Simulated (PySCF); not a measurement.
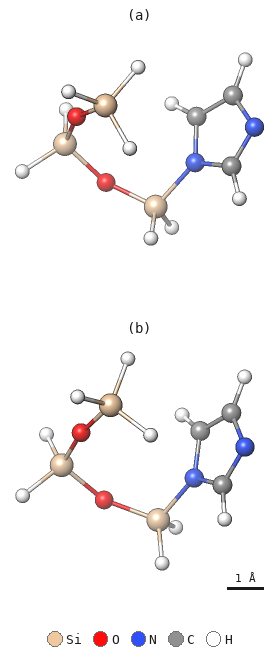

The structure of C3H10N2O2Si3 before (top) and after (bottom) a relaxation, at one scale.

The picture is a ball-and-stick view, seen from a free direction.

The start comes from GFN2-xTB.

Theory: PySCF 2.14.0, density-fitted response routines, PBE0-D3(BJ)/def2-SVP geometry optimisation, gas phase. 

> Describe what moved and what it gained.

After 17 geometry steps the energy has fallen by 31.5 kJ/mol. Largest force component: 0.71 eV/Å at the start, 0.015 eV/Å at the end. The largest move after the best rigid fit is that of an H atom, 0.96 Å. Largest moves by element: H 0.96 Å, N 0.51 Å, Si 0.43 Å, C 0.35 Å, O 0.16 Å. Among the contacts that change: H–Si 1.453 → 1.486 Å, O–Si 1.607 → 1.639 Å, O–Si 1.631 → 1.661 Å, N–Si 1.752 → 1.775 Å. Bond angles that change, for instance: Si–O–Si 155.8° → 168.8°, H–Si–H 118.5° → 111.8°, O–Si–H 103.4° → 107.9°. Among other motions, torsion angles change about N–Si by about 25°.

Cost: the PBE0-D3(BJ)/def2-SVP geometry optimisation behind this (20 atoms in its input) needed 8.2 min of wall time on one thread (processor not recorded).
